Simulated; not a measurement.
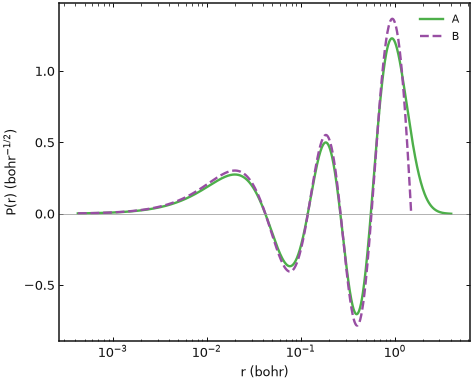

The neutral oganesson atom in [Rn] 5f14 6d10 7s2 7p6 was computed in two surroundings: the hard spherical wall at 1.5 bohr; the hard spherical wall at 4 bohr. Method: scalar-relativistic Kohn-Sham, PBE, spin-polarised, spherical densities, point nucleus; computed with the in-house radial solver.

The plot shows P(r) = r R(r) of the 6p up orbital in both runs (large components where relativistic).

Question: Which curve belongs to which run?

Answer: A is the hard spherical wall at 4 bohr (⟨r⟩ = 1.00 bohr, eigenvalue −103.5 eV); B is the hard spherical wall at 1.5 bohr (⟨r⟩ = 0.904 bohr, eigenvalue 64.0 eV). The tighter surroundings squeeze the orbital.

Timing: of two timed runs behind this, the shorter needed 0.45 s of wall time and the longer 0.52 s, on one thread (processor not recorded).
